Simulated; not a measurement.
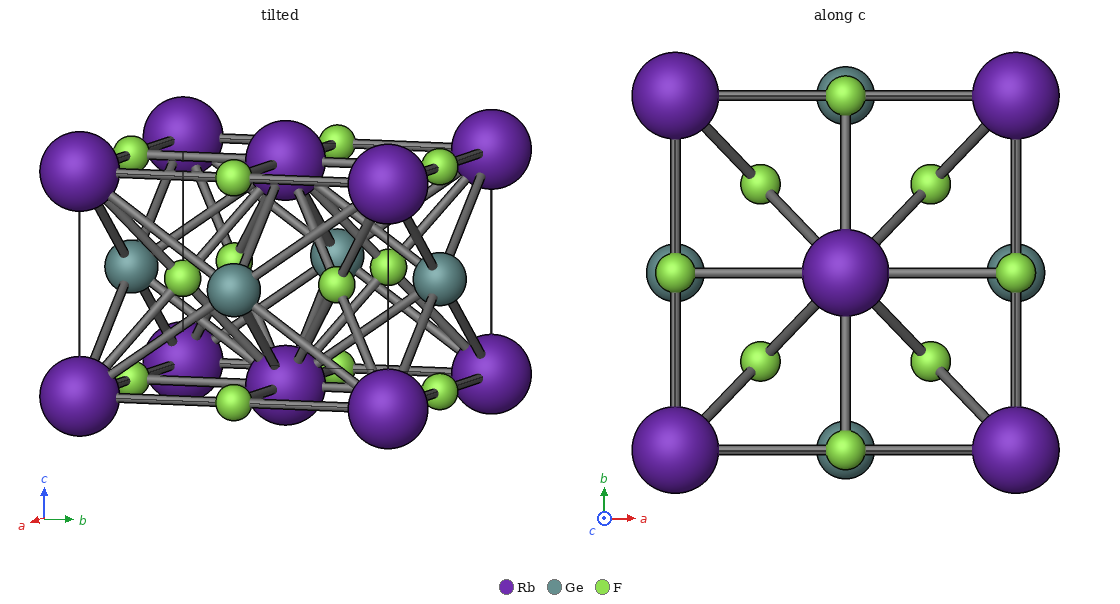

Drawn in the ball-and-stick manner and seen slightly off an axis and along the c axis. One conventional unit cell is outlined, and atoms on its boundary appear in each equivalent place.

RbGeF3, space group Cmmm (No. 65), a = 6.132 Å, b = 6.382 Å, c = 4.424 Å, α = 90.00°, β = 90.00°, γ = 90.00°. The model was built from a structure type filled with these elements by a generator (whether the compound takes this form wasn't checked). The cell was then strained or its atoms displaced on purpose. A calculation with the program used it as input.

This one geometry was computed with an electronic-structure code (DFT, plane waves, PAW) at three levels of theory: r2SCAN, PBE and HSE06. It was relaxed with r2SCAN and then strained.

> Which level gives the highest pressure at this volume, and what does that say about its equilibrium volume?

Highest: PBE (2.5 GPa), which points to the largest equilibrium volume. Lowest, with the smallest volume: r2SCAN (0.0 GPa). Levels within 0.5 GPa of each other can't be told apart.

> How does the band gap change with the level of theory?

PBE: a gap of 1.69 eV, direct; r2SCAN: a gap of 1.92 eV, direct; HSE06: a gap of 2.60 eV, direct.

> Collect the results in a table.

| level | cutoff (eV) | k-mesh of the run's cell | gap (eV) | pressure (GPa) |
| --- | --- | --- | --- | --- |
| r2SCAN | 500 | 6×6×6 | 1.92 | 0.0 |
| PBE | 420 | 6×6×6 | 1.69 | 2.5 |
| HSE06 | 420 | 4×4×4 | 2.60 | 1.3 |

Gaps are taken on the k-mesh, the band path or extra points of each run.

Wall time of the runs with 5 atoms in the input: PBE single point, 2.4 s; r2SCAN single point, 5.5 s; HSE06 single point, 45 s. They ran on 2 threads of Intel Xeon 6975P-C (Granite Rapids). Launch command: `dft run input.yaml --threads 2 --pin off --max-ram 2211MiB --backend cpu --events-out ev --progress --plain --runs-dir out`. Each time covers all that its run computed. The hosts were shared, so the times are rough. The program was a development build.
